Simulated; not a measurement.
# Layer-resolved density of states of P/Cu(110)

The density of states of P/Cu(110), projected onto the atoms of each layer (PBE, 6 × 6 k-points in the plane). Symbols along the top name the layers, the dashed line is the Fermi level. The brightest or darkest 1 % of values share one colour.

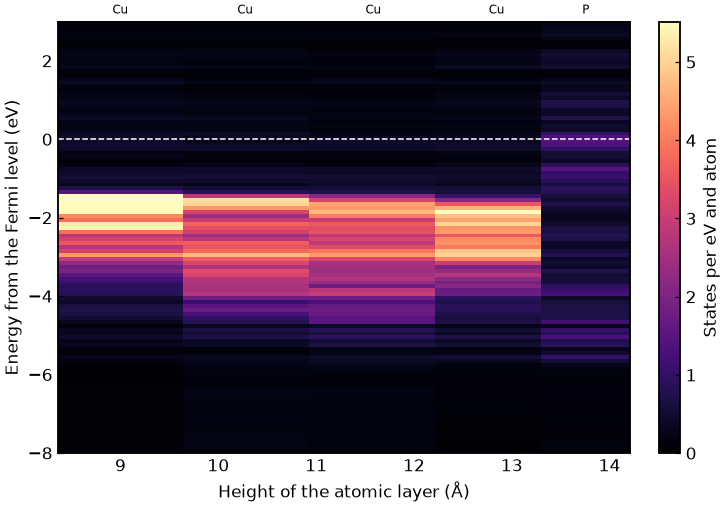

Within 1 eV of the Fermi level the P layer at 13.8 Å (one atom a cell, where full layers have four) has the most states, 0.80 per eV and atom, and the Cu layer at 11.6 Å the fewest, 0.25. There is one P atom to 36.9 Å² of surface. P sits on the upper face alone, in hollows; whether it would rather sit elsewhere isn't told here. The lower face is bare. Only some of the empty bands were computed, so the map stops below the last of them and may lack states near its top.

Run time: 8.7 min on 4 threads of Arm Neoverse V1, shared host (relaxation of atoms and DOS, PBE, Cu16P, 17 atoms, k-mesh 6×6×1, cutoff 420 eV).
